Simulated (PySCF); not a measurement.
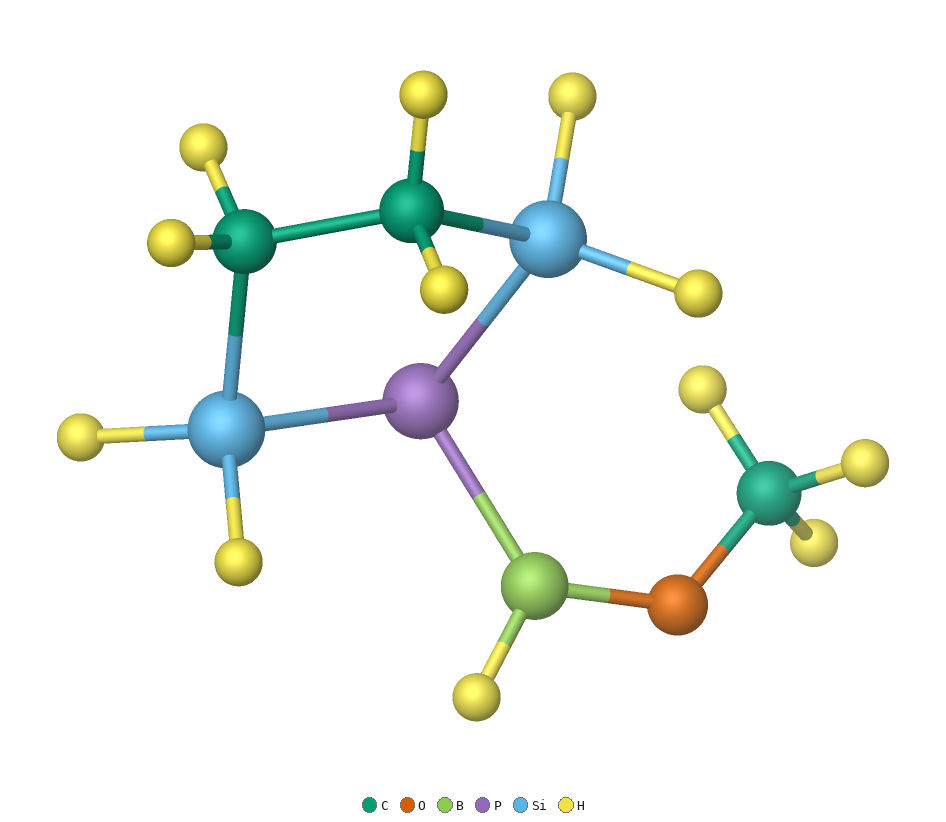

A ball-and-stick model of a molecule.

The computed structure is the end point of a GFN2-xTB optimisation. No frequency run is at hand to confirm it as a minimum.

Describe the molecule.

The molecule is C₃H₁₂BOPSi₂. As SMILES it reads `COBP1[SiH2]CC[SiH2]1`. Independent rings (smallest set): 1 of 5 members. Among its groups: Si–H bond, B–H bond. This geometry has C1 symmetry. Coordination: 3 C tetrahedral; 1 O bent; 1 B trigonal planar; 1 P trigonal pyramidal; 2 Si tetrahedral.

More results for the same structure follow; atom numbers are the same in all pictures, views and colours differ.

**Shape**

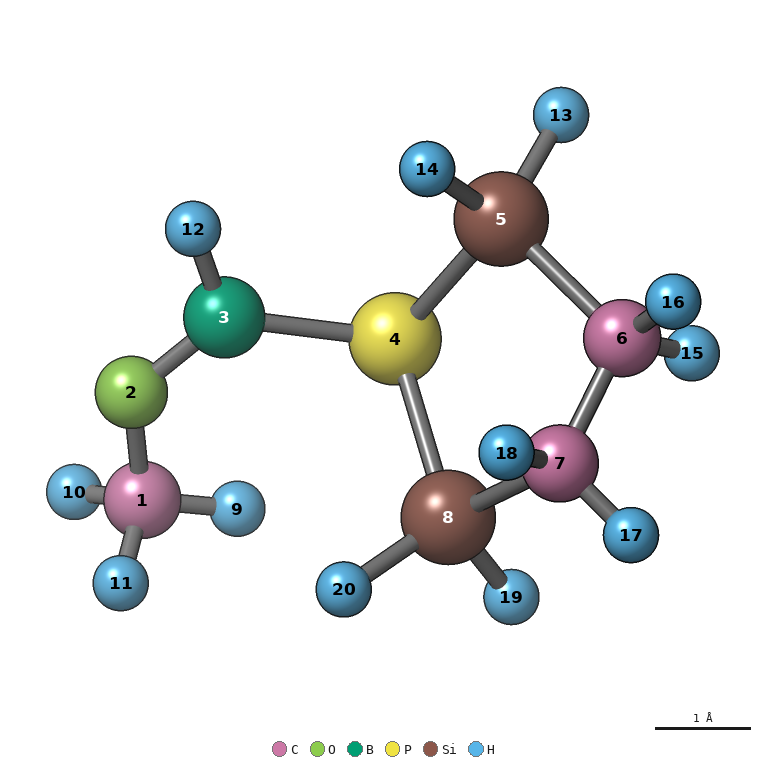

The atoms are numbered. No frequency run is at hand to confirm it as a minimum.

Give these bond angles: O2–C1–H10, O2–B3–P4, O2–B3–H12, P4–Si5–C6, P4–Si8–H19, Si5–P4–Si8, Si5–C6–C7, C6–Si5–H13, C6–Si5–H14, C6–C7–Si8, C6–C7–H17, C7–C6–H16.

```
     angle  degrees
 O2–C1–H10    108.1
  O2–B3–P4    124.8
 O2–B3–H12    114.9
 P4–Si5–C6    100.2
P4–Si8–H19    107.1
Si5–P4–Si8     93.4
 Si5–C6–C7    111.1
C6–Si5–H13    111.7
C6–Si5–H14    110.2
 C6–C7–Si8    111.5
 C6–C7–H17    110.3
 C7–C6–H16    110.3
```

**NMR shielding**

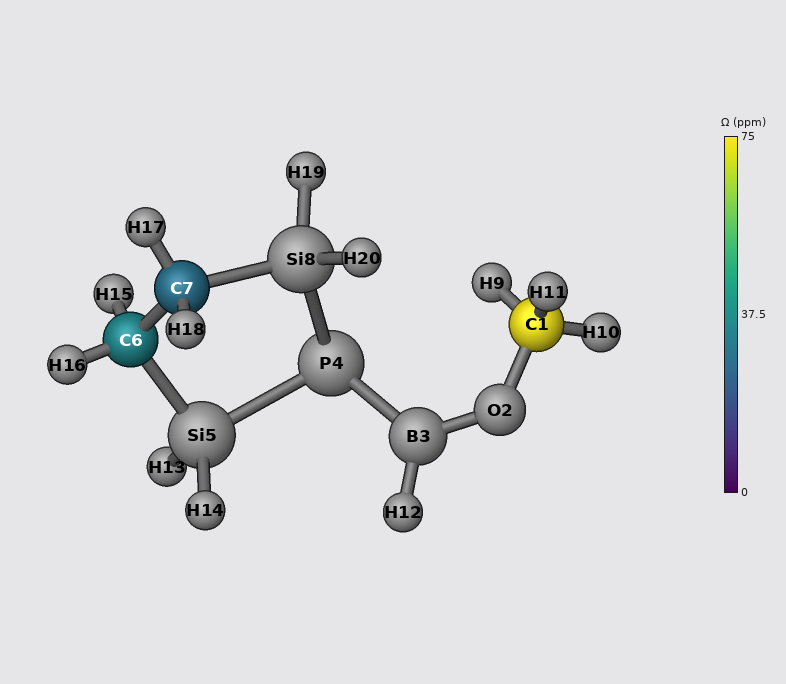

The C atoms are coloured by the span of their shielding tensor. No frequency run is at hand to confirm it as a minimum. Properties computed with GIAO PBE0/pcSseg-1 NMR shielding, non-relativistic, gas phase (PySCF 2.14.0). Principal shieldings σ11 ≤ σ22 ≤ σ33, span Ω = σ33 − σ11, skew κ = 3(σiso − σ22)/Ω.

Which C atom has the most anisotropic shielding?

C1, with a span of 74 ppm.

Give the shielding tensors of the C atoms.

| atom | σ11 | σ22 | σ33 | σiso | Ω | κ |
| --- | --- | --- | --- | --- | --- | --- |
| C1 | 100.9 | 103.2 | 174.7 | 126.2 | 73.8 | 0.94 |
| C6 | 157.1 | 174.4 | 192.2 | 174.6 | 35.1 | 0.01 |
| C7 | 161.5 | 174.8 | 189.7 | 175.3 | 28.2 | 0.06 |

Shieldings and span in ppm.

**Electronic properties**

No frequency run is at hand to confirm it as a minimum. Level of theory: PBE0/pcSseg-1, gas phase (PySCF 2.14.0).

Computed properties:

- dipole moment: 1.85 D
- HOMO energy (Kohn–Sham orbital): −6.81 eV
- LUMO energy (Kohn–Sham orbital): −0.48 eV
- HOMO–LUMO gap: 6.33 eV

**Ring current**

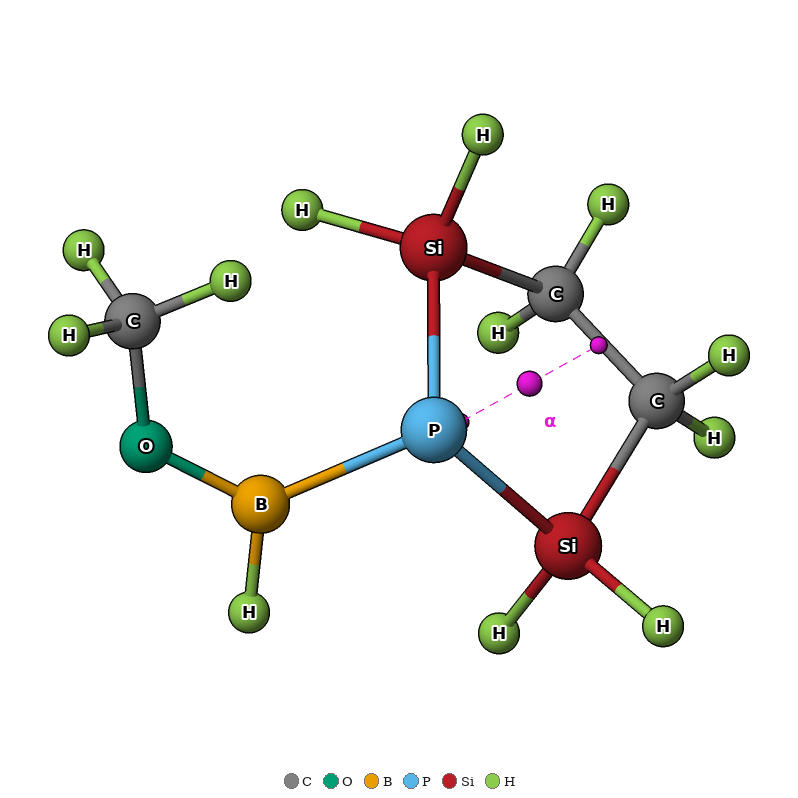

The small points mark where nucleus-independent chemical shifts (NICS) were computed: at the centre of each lettered ring and 1 Å above and below it. No frequency run is at hand to confirm it as a minimum. Method: GIAO PBE0/pcSseg-1 NMR shielding, non-relativistic, gas phase (PySCF 2.14.0).

Give NICS(0), NICS(1) and the out-of-plane component NICS(1)zz for each ring (means of the two sides).

| ring | members | NICS(0) | NICS(1) | NICS(1)zz |
| --- | --- | --- | --- | --- |
| α | C2PSi2 | −5.5 | −4.2 | −1.2 |

Values in ppm.

What do the values say about the ring currents?

Ring α: weak, as in a non-aromatic ring. NICS is one index among several.

The geometry is semi-empirical. Around B, P, Si such bond lengths and angles can be off by a tenth of an ångström or more and by several degrees, and values that hang on the shape move with them.

The PBE0/pcSseg-1 NMR shielding run behind this (20 atoms in its input) took 33 s on one thread (processor not recorded).
